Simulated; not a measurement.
## Molecular dynamics of SiNH7F2 (part 2 of 2)

Continued. System: SiNH7F2. Method: UKS B3LYP-D4/STO-3G. It belongs to a series of runs on one base structure; here: dynamics from the start.

Geometry of the input (Å):
```
Si -0.8872  -0.7108  -0.6424
F  0.6624  0.2125  -1.5150
H  -0.0379  -1.8601  -0.9087
H  -1.9971  -1.3241  0.1435
H  -1.5931  0.2908  -1.4213
H  1.0858  0.7873  0.7804
N  -0.0873  0.2280  1.0820
H  1.5161  0.7447  -0.8660
F  2.0330  1.1594  0.1320
H  -0.7296  0.9325  1.4079
H  0.0349  -0.4603  1.8075
```

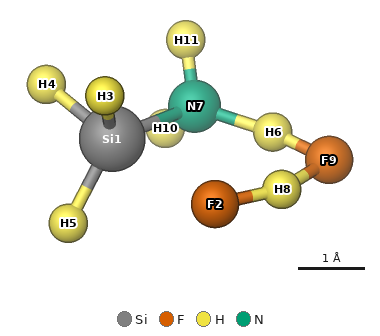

**Figure 1.** The geometry at step 133 of the log (ball-and-stick view, seen at a tilt; atoms are numbered from 1 in the order of the input).

**Log, continued**
```
md step   106: t =    53.00 fs  T =   379.8 K  F+E_penalty+E_count = -14724.01866494 eV  E_kin = 0.441805 eV  conserved = -14723.57685976 eV  (29 SCF iters, 3 dispersion substeps)
md step   107: t =    53.50 fs  T =   367.9 K  F+E_penalty+E_count = -14724.00507208 eV  E_kin = 0.427944 eV  conserved = -14723.57712841 eV  (29 SCF iters, 3 dispersion substeps)
md step   108: t =    54.00 fs  T =   345.1 K  F+E_penalty+E_count = -14723.97840425 eV  E_kin = 0.401517 eV  conserved = -14723.57688708 eV  (24 SCF iters, 3 dispersion substeps)
md step   109: t =    54.50 fs  T =   315.7 K  F+E_penalty+E_count = -14723.94332281 eV  E_kin = 0.367260 eV  conserved = -14723.57606274 eV  (28 SCF iters, 3 dispersion substeps)
md step   110: t =    55.00 fs  T =   290.8 K  F+E_penalty+E_count = -14723.91324374 eV  E_kin = 0.338275 eV  conserved = -14723.57496835 eV  (27 SCF iters, 3 dispersion substeps)
md step   111: t =    55.50 fs  T =   284.5 K  F+E_penalty+E_count = -14723.90521773 eV  E_kin = 0.330962 eV  conserved = -14723.57425566 eV  (26 SCF iters, 3 dispersion substeps)
md step   112: t =    56.00 fs  T =   305.6 K  F+E_penalty+E_count = -14723.93004951 eV  E_kin = 0.355566 eV  conserved = -14723.57448358 eV  (26 SCF iters, 3 dispersion substeps)
md step   113: t =    56.50 fs  T =   351.2 K  F+E_penalty+E_count = -14723.98412487 eV  E_kin = 0.408510 eV  conserved = -14723.57561526 eV  (27 SCF iters, 3 dispersion substeps)
md step   114: t =    57.00 fs  T =   406.6 K  F+E_penalty+E_count = -14724.05000614 eV  E_kin = 0.472988 eV  conserved = -14723.57701781 eV  (27 SCF iters, 3 dispersion substeps)
md step   115: t =    57.50 fs  T =   453.7 K  F+E_penalty+E_count = -14724.10582044 eV  E_kin = 0.527855 eV  conserved = -14723.57796567 eV  (26 SCF iters, 3 dispersion substeps)
md step   116: t =    58.00 fs  T =   479.8 K  F+E_penalty+E_count = -14724.13625422 eV  E_kin = 0.558144 eV  conserved = -14723.57811007 eV  (27 SCF iters, 3 dispersion substeps)
md step   117: t =    58.50 fs  T =   481.9 K  F+E_penalty+E_count = -14724.13820639 eV  E_kin = 0.560659 eV  conserved = -14723.57754783 eV  (27 SCF iters, 3 dispersion substeps)
md step   118: t =    59.00 fs  T =   466.9 K  F+E_penalty+E_count = -14724.11973324 eV  E_kin = 0.543123 eV  conserved = -14723.57660993 eV  (27 SCF iters, 3 dispersion substeps)
md step   119: t =    59.50 fs  T =   446.5 K  F+E_penalty+E_count = -14724.09512717 eV  E_kin = 0.519478 eV  conserved = -14723.57564922 eV  (27 SCF iters, 3 dispersion substeps)
md step   120: t =    60.00 fs  T =   433.6 K  F+E_penalty+E_count = -14724.07938079 eV  E_kin = 0.504449 eV  conserved = -14723.57493177 eV  (27 SCF iters, 3 dispersion substeps)
md step   121: t =    60.50 fs  T =   437.7 K  F+E_penalty+E_count = -14724.08384072 eV  E_kin = 0.509224 eV  conserved = -14723.57461630 eV  (27 SCF iters, 3 dispersion substeps)
md step   122: t =    61.00 fs  T =   463.1 K  F+E_penalty+E_count = -14724.11352592 eV  E_kin = 0.538757 eV  conserved = -14723.57476923 eV  (27 SCF iters, 3 dispersion substeps)
md step   123: t =    61.50 fs  T =   507.7 K  F+E_penalty+E_count = -14724.16603281 eV  E_kin = 0.590668 eV  conserved = -14723.57536479 eV  (27 SCF iters, 3 dispersion substeps)
md step   124: t =    62.00 fs  T =   563.7 K  F+E_penalty+E_count = -14724.23202145 eV  E_kin = 0.655751 eV  conserved = -14723.57627034 eV  (27 SCF iters, 3 dispersion substeps)
md step   125: t =    62.50 fs  T =   619.1 K  F+E_penalty+E_count = -14724.29748391 eV  E_kin = 0.720256 eV  conserved = -14723.57722745 eV  (27 SCF iters, 3 dispersion substeps)
md step   126: t =    63.00 fs  T =   662.0 K  F+E_penalty+E_count = -14724.34796863 eV  E_kin = 0.770095 eV  conserved = -14723.57787404 eV  (23 SCF iters, 3 dispersion substeps)
md step   127: t =    63.50 fs  T =   684.5 K  F+E_penalty+E_count = -14724.37422431 eV  E_kin = 0.796347 eV  conserved = -14723.57787730 eV  (26 SCF iters, 3 dispersion substeps)
md step   128: t =    64.00 fs  T =   687.7 K  F+E_penalty+E_count = -14724.37713943 eV  E_kin = 0.799978 eV  conserved = -14723.57716156 eV  (27 SCF iters, 3 dispersion substeps)
md step   129: t =    64.50 fs  T =   681.1 K  F+E_penalty+E_count = -14724.36844530 eV  E_kin = 0.792331 eV  conserved = -14723.57611450 eV  (25 SCF iters, 3 dispersion substeps)
md step   130: t =    65.00 fs  T =   678.3 K  F+E_penalty+E_count = -14724.36454896 eV  E_kin = 0.789102 eV  conserved = -14723.57544678 eV  (25 SCF iters, 3 dispersion substeps)
md step   131: t =    65.50 fs  T =   687.9 K  F+E_penalty+E_count = -14724.37588298 eV  E_kin = 0.800221 eV  conserved = -14723.57566173 eV  (25 SCF iters, 3 dispersion substeps)
md step   132: t =    66.00 fs  T =   707.4 K  F+E_penalty+E_count = -14724.39951001 eV  E_kin = 0.822907 eV  conserved = -14723.57660316 eV  (26 SCF iters, 3 dispersion substeps)
md step   133: t =    66.50 fs  T =   725.3 K  F+E_penalty+E_count = -14724.42135642 eV  E_kin = 0.843752 eV  conserved = -14723.57760451 eV  (26 SCF iters, 3 dispersion substeps)
md step   134: t =    67.00 fs  T =   728.9 K  F+E_penalty+E_count = -14724.42602182 eV  E_kin = 0.847966 eV  conserved = -14723.57805623 eV  (26 SCF iters, 3 dispersion substeps)
md step   135: t =    67.50 fs  T =   712.0 K  F+E_penalty+E_count = -14724.40605270 eV  E_kin = 0.828260 eV  conserved = -14723.57779227 eV  (27 SCF iters, 3 dispersion substeps)
md step   136: t =    68.00 fs  T =   677.2 K  F+E_penalty+E_count = -14724.36487903 eV  E_kin = 0.787842 eV  conserved = -14723.57703724 eV  (25 SCF iters, 3 dispersion substeps)
md step   137: t =    68.50 fs  T =   634.1 K  F+E_penalty+E_count = -14724.31377275 eV  E_kin = 0.737624 eV  conserved = -14723.57614857 eV  (25 SCF iters, 3 dispersion substeps)
md step   138: t =    69.00 fs  T =   594.0 K  F+E_penalty+E_count = -14724.26645651 eV  E_kin = 0.691032 eV  conserved = -14723.57542450 eV  (26 SCF iters, 3 dispersion substeps)
md step   139: t =    69.50 fs  T =   566.7 K  F+E_penalty+E_count = -14724.23433569 eV  E_kin = 0.659284 eV  conserved = -14723.57505135 eV  (25 SCF iters, 3 dispersion substeps)
md step   140: t =    70.00 fs  T =   557.2 K  F+E_penalty+E_count = -14724.22336567 eV  E_kin = 0.648241 eV  conserved = -14723.57512452 eV  (26 SCF iters, 3 dispersion substeps)
md step   141: t =    70.50 fs  T =   564.5 K  F+E_penalty+E_count = -14724.23242257 eV  E_kin = 0.656762 eV  conserved = -14723.57566028 eV  (25 SCF iters, 3 dispersion substeps)
md step   142: t =    71.00 fs  T =   581.5 K  F+E_penalty+E_count = -14724.25306775 eV  E_kin = 0.676496 eV  conserved = -14723.57657197 eV  (25 SCF iters, 3 dispersion substeps)
md step   143: t =    71.50 fs  T =   596.1 K  F+E_penalty+E_count = -14724.27105803 eV  E_kin = 0.693427 eV  conserved = -14723.57763129 eV  (25 SCF iters, 3 dispersion substeps)
md step   144: t =    72.00 fs  T =   594.5 K  F+E_penalty+E_count = -14724.27010991 eV  E_kin = 0.691646 eV  conserved = -14723.57846406 eV  (22 SCF iters, 3 dispersion substeps)
md step   145: t =    72.50 fs  T =   566.6 K  F+E_penalty+E_count = -14724.23783890 eV  E_kin = 0.659201 eV  conserved = -14723.57863772 eV  (26 SCF iters, 3 dispersion substeps)
md step   146: t =    73.00 fs  T =   511.0 K  F+E_penalty+E_count = -14724.17232510 eV  E_kin = 0.594439 eV  conserved = -14723.57788615 eV  (25 SCF iters, 3 dispersion substeps)
md step   147: t =    73.50 fs  T =   437.9 K  F+E_penalty+E_count = -14724.08580324 eV  E_kin = 0.509405 eV  conserved = -14723.57639795 eV  (25 SCF iters, 3 dispersion substeps)
md step   148: t =    74.00 fs  T =   366.6 K  F+E_penalty+E_count = -14724.00138391 eV  E_kin = 0.426496 eV  conserved = -14723.57488750 eV  (25 SCF iters, 3 dispersion substeps)
md step   149: t =    74.50 fs  T =   316.3 K  F+E_penalty+E_count = -14723.94214501 eV  E_kin = 0.367946 eV  conserved = -14723.57419854 eV  (26 SCF iters, 3 dispersion substeps)
these checks for a lower state are left out or cut short: starts, cluster_reference, orbital_swaps, neighbouring_geometries, increment
436 factors; integrals over basis functions are off by at most 1.9e-5 eV
mean field -14723.64237645 eV, -541.0838772914 hartree, gradient 6.3e-6 eV, S^2 0.000000; 0 other end points of the search recorded, 0 dependent functions left out
the calculation of the forces begins
reference -14723.64254640 eV, -541.0838835367 hartree; 23, 23 occupied and 8, 8 virtual orbitals, 436 factors
436 factors; integrals over basis functions are off by at most 1.9e-5 eV
mean field evaluation 1184: about -14723.6424 eV, gradient 2.9e-3 eV
mean field -14723.64237645 eV, -541.0838772914 hartree, gradient 6.3e-6 eV, S^2 0.000000; 1 other end points of the search recorded, 0 dependent functions left out
the calculation of the forces begins
reference -14723.64254640 eV, -541.0838835367 hartree; 23, 23 occupied and 8, 8 virtual orbitals, 436 factors
md step   150: t =    75.00 fs  T =   295.7 K  F+E_penalty+E_count = -14723.91862681 eV  E_kin = 0.343968 eV  conserved = -14723.57465856 eV  (22 SCF iters, 3 dispersion substeps)
```

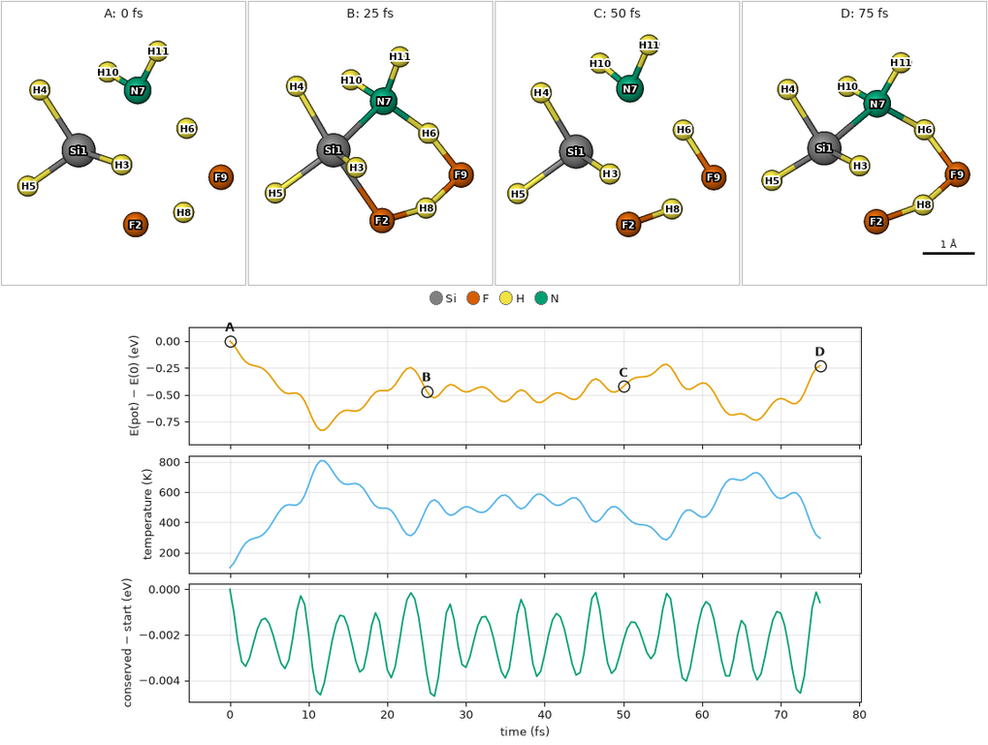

**Figure 2.** Frames of the molecular dynamics (ball-and-stick, seen at a tilt) above the curves, on which the letters mark them. The trajectory kept here has 151 frames over 75 fs. The temperature starts at 100 K, ranges from 100 to 808 K and averages 506 K over the second half. The potential energy ends 0.228 eV below its first value. The conserved quantity stays within 0.0047 eV. After an unweighted best fit of the last frame on the first, the root-mean-square displacement is 0.17 Å.

```
Total energy: -14723.91879675 eV, -541.0940355500 hartree
Atom 0 at    -0.814436    -0.661875    -0.559963 Å, force     1.614669     0.437012    -2.032936 eV/Å
Atom 1 at     0.635955     0.233302    -1.448262 Å, force     0.092821    -0.553609    -0.541371 eV/Å
Atom 2 at    -0.098160    -1.906622    -0.953497 Å, force    -0.633275     0.505247    -0.104983 eV/Å
Atom 3 at    -1.873970    -1.234885     0.219685 Å, force    -0.461315    -0.329940     0.450120 eV/Å
Atom 4 at    -1.569167     0.370468    -1.270767 Å, force    -0.374973    -0.641699    -0.300650 eV/Å
Atom 5 at     1.021237     0.809827     0.744444 Å, force     0.448804    -0.321824    -1.325194 eV/Å
Atom 6 at    -0.046693     0.198267     0.815749 Å, force    -0.151969     0.422140     1.290477 eV/Å
Atom 7 at     1.433429     0.645898    -0.745564 Å, force    -0.986855    -0.451644    -1.282396 eV/Å
Atom 8 at     1.917123     1.081528     0.150269 Å, force     2.182568     1.290038     0.956634 eV/Å
Atom 9 at    -0.679817     0.922706     1.125201 Å, force    -1.492897     1.149722     0.952889 eV/Å
Atom 10 at     0.136351    -0.370975     1.624515 Å, force    -0.237578    -1.505441     1.937410 eV/Å
Dipole moment:    -0.020980     0.116072     0.556066 e Å
```

**Trajectory as extended XYZ (Å, eV, eV/Å), 9 of the 151 frames kept, from step=0 to step=150**
```
11
Properties=species:S:1:pos:R:3:forces:R:3 step=0 time_fs=0.0 energy=-14723.69041 temperature=100.0
Si   -0.8872   -0.7108   -0.6424    2.6971   2.3752   2.6563
F     0.6624    0.2125   -1.5150    0.4149   0.3434   1.2528
H    -0.0379   -1.8601   -0.9087   -0.5316  -0.3568  -0.4251
H    -1.9971   -1.3241    0.1435    0.5613   0.3360  -0.3012
H    -1.5931    0.2908   -1.4213   -0.3937  -0.4667  -0.4039
H     1.0858    0.7873    0.7804    0.0803  -0.1307  -0.8393
N    -0.0873    0.2280    1.0820    1.6866  -0.5888  -5.1888
H     1.5161    0.7447   -0.8660   -1.2113  -0.6290   0.3729
F     2.0330    1.1594    0.1320   -1.7482  -0.8394   0.0514
H    -0.7296    0.9325    1.4079   -1.5238   1.3600   1.0191
H     0.0349   -0.4603    1.8075   -0.0316  -1.4033   1.8057
11
Properties=species:S:1:pos:R:3:forces:R:3 step=19 time_fs=9.5 energy=-14724.24772 temperature=578.5
Si   -0.8452   -0.6639   -0.6090    1.6114  -0.3055   0.4972
F     0.6569    0.2049   -1.5064   -0.6865  -0.0574   0.9188
H    -0.1331   -1.9267   -1.0190   -0.5875   1.0215   0.1486
H    -1.8699   -1.2742    0.1979   -0.4696  -0.0890   0.2985
H    -1.6966    0.0594   -1.5638    0.4429  -0.0952   0.1806
H     1.1771    0.7950    0.7403   -0.7065  -0.2169   0.6684
N    -0.1007    0.1944    1.0268    1.6795   0.3069  -3.4384
H     1.3299    0.6545   -0.7707    0.8020   0.3597  -0.5833
F     2.0061    1.1453    0.1234   -1.1941  -0.6944  -0.0888
H    -0.7739    0.8468    1.4128   -1.3927   1.8417   0.1109
H    -0.1278   -0.4750    1.7825    0.5011  -2.0715   1.2874
11
Properties=species:S:1:pos:R:3:forces:R:3 step=38 time_fs=19.0 energy=-14724.15040 temperature=494.2
Si   -0.7732   -0.6112   -0.5560   -1.2607  -1.8466  -3.3194
F     0.6303    0.1988   -1.4612    0.0284   0.0741  -0.3643
H    -0.3539   -1.8587   -1.1607    0.6048  -0.2690   0.6150
H    -1.8264   -1.1305    0.2945   -0.3418  -0.1489   0.1478
H    -1.6053   -0.1587   -1.6508   -0.1745   0.8857   0.2263
H     1.0214    0.7013    0.6847    0.4194   0.2054   0.2132
N    -0.0857    0.1695    0.9111    1.9314   1.0720  -1.2790
H     1.4388    0.7035   -0.8457   -0.2683  -0.0887   0.3828
F     1.9209    1.0999    0.1221    0.3267   0.1172  -0.1130
H    -0.7748    0.8483    1.1878   -1.3292   1.3992   1.2054
H    -0.1018   -0.5779    1.5737    0.0639  -1.4004   2.2852
11
Properties=species:S:1:pos:R:3:forces:R:3 step=56 time_fs=28.0 energy=-14724.09420 temperature=446.5
Si   -0.7460   -0.6107   -0.5796   -2.7844  -0.3188  -0.6069
F     0.6057    0.1954   -1.4313    0.4742  -0.1434  -1.5885
H    -0.2116   -1.8884   -0.9147    0.2809  -0.6330  -0.2552
H    -1.8753   -1.0296    0.3244    0.4525  -0.1570  -0.7178
H    -1.5621    0.1376   -1.5398   -0.0990  -0.3008   0.0271
H     1.0227    0.7116    0.7776    0.2474   0.1160  -1.1563
N    -0.0487    0.1819    0.8728    0.6489   0.6563   1.1883
H     1.4016    0.6936   -0.8113   -0.4277  -0.2252   0.3125
F     1.8627    1.0667    0.1211    2.6820   1.4106   0.4864
H    -0.6975    0.8528    1.2465   -1.6108   1.7481   0.4956
H     0.0099   -0.4457    1.6486    0.1360  -2.1528   1.8147
11
Properties=species:S:1:pos:R:3:forces:R:3 step=75 time_fs=37.5 energy=-14724.15625 temperature=499.7
Si   -0.7788   -0.6373   -0.6325    0.0111   0.3840   2.0497
F     0.5960    0.1849   -1.4619    0.3618  -0.0334  -0.4835
H    -0.0082   -1.8930   -0.7240   -0.3461   0.2732  -0.6577
H    -1.9275   -1.1889    0.0899    0.1486   0.0142   0.3019
H    -1.5683    0.3074   -1.4337   -0.0235  -0.4621  -0.3752
H     1.0116    0.7473    0.6998    0.4116   0.1331   1.0218
N    -0.0398    0.2199    1.0030   -0.6939  -0.5940  -3.6367
H     1.3176    0.6342   -0.7345    1.0678   0.4348  -0.6755
F     1.9098    1.0870    0.1228    0.3624   0.1595  -0.4600
H    -0.6999    0.9167    1.3116   -1.3975   1.2977   0.9655
H     0.0453   -0.4632    1.7290    0.0977  -1.6071   1.9496
11
Properties=species:S:1:pos:R:3:forces:R:3 step=94 time_fs=47.0 energy=-14724.05786 temperature=415.1
Si   -0.8155   -0.6509   -0.6349    2.0148  -0.0579   0.6406
F     0.6142    0.1819   -1.5125    1.1284   1.1119   0.8898
H    -0.0166   -1.8693   -1.0146   -0.8508   0.6209   0.2146
H    -1.8662   -1.3252    0.0668   -0.5074   0.0051   0.7392
H    -1.6224    0.1042   -1.5987    0.0765  -0.1703   0.1700
H     1.1193    0.7720    0.8047   -0.4822  -0.1515  -0.7906
N    -0.1082    0.2228    1.1036    1.6233   0.1257  -4.0244
H     1.4751    0.6828   -0.8952   -0.9664  -0.2178   0.9683
F     1.9909    1.1230    0.1144   -1.2150  -0.8106  -0.2192
H    -0.7588    0.8864    1.5234   -1.1627   1.3630   0.1741
H    -0.0566   -0.4748    1.8347    0.3414  -1.8184   1.2376
11
Properties=species:S:1:pos:R:3:forces:R:3 step=112 time_fs=56.0 energy=-14723.93005 temperature=305.6
Si   -0.8234   -0.6590   -0.6064   -0.1401   0.1189   0.5227
F     0.6627    0.2143   -1.5233   -0.9870  -0.0598   1.7200
H    -0.3270   -1.8339   -1.2519    0.6260  -0.7013   0.3467
H    -1.8301   -1.2684    0.3042    0.2264   0.1780  -0.5807
H    -1.6724   -0.1629   -1.6655   -0.1680   0.8074   0.2763
H     1.0904    0.7899    0.7559   -0.0656  -0.1050   0.3665
N    -0.1484    0.2084    1.0878    3.3308   1.0680  -4.8564
H     1.3385    0.6957   -0.7523    0.7153   0.0214  -1.0937
F     2.0140    1.1252    0.0999   -2.3452  -0.8179   1.0075
H    -0.8127    0.8677    1.4740   -1.3764   1.2122   0.6081
H    -0.0828   -0.5376    1.7567    0.1838  -1.7220   1.6829
11
Properties=species:S:1:pos:R:3:forces:R:3 step=131 time_fs=65.5 energy=-14724.37588 temperature=687.9
Si   -0.8221   -0.6690   -0.5766   -0.3064   1.1170   0.1995
F     0.6761    0.2447   -1.4793   -0.8724  -0.7981  -0.1824
H    -0.3696   -1.9125   -1.1111    0.6172  -0.3634  -0.2576
H    -1.8509   -1.1963    0.3614    0.2782   0.0074  -0.4856
H    -1.7192    0.0552   -1.4721    0.3912   0.0554   0.0508
H     1.0511    0.7578    0.6680   -0.2900   0.0443   0.4046
N    -0.0862    0.2151    0.9498    0.9853  -0.0456  -2.4070
H     1.5087    0.7207   -0.8662   -0.9648  -0.4335   0.1820
F     1.9536    1.0962    0.1189    0.8221   0.4213   0.2162
H    -0.8534    0.7837    1.2836   -1.2365   1.7338   0.5469
H    -0.0770   -0.4998    1.6570    0.5761  -1.7386   1.7327
11
Properties=species:S:1:pos:R:3:forces:R:3 step=150 time_fs=75.0 energy=-14723.91863 temperature=295.7
Si   -0.8144   -0.6619   -0.5600    1.6147   0.4370  -2.0329
F     0.6360    0.2333   -1.4483    0.0928  -0.5536  -0.5414
H    -0.0982   -1.9066   -0.9535   -0.6333   0.5052  -0.1050
H    -1.8740   -1.2349    0.2197   -0.4613  -0.3299   0.4501
H    -1.5692    0.3705   -1.2708   -0.3750  -0.6417  -0.3006
H     1.0212    0.8098    0.7444    0.4488  -0.3218  -1.3252
N    -0.0467    0.1983    0.8157   -0.1520   0.4221   1.2905
H     1.4334    0.6459   -0.7456   -0.9869  -0.4516  -1.2824
F     1.9171    1.0815    0.1503    2.1826   1.2900   0.9566
H    -0.6798    0.9227    1.1252   -1.4929   1.1497   0.9529
H     0.1364   -0.3710    1.6245   -0.2376  -1.5054   1.9374
```

**Results in brief**

| quantity | value |
| --- | --- |
| outcome | finished |
| mean temperature over the second half | 506 K |
| trajectory | 150 steps, 75 fs |
| ensemble | nve |
| temperature in the input | 100.0 K |
| time step | 0.5 fs |
| potential energy (last step) | −14723.9188 eV |
| mean-field energy (last step) | −14723.6425 eV |
| largest force (length of the vector) (last step) | 2.710 eV/Å |
| wall time | 5.6 min |
| peak memory | 0.12 GiB |

**Remarks**

So short a trajectory is not equilibrated.

Hardware used: one thread of Arm Neoverse V2. The host was shared, and the program was a development build.
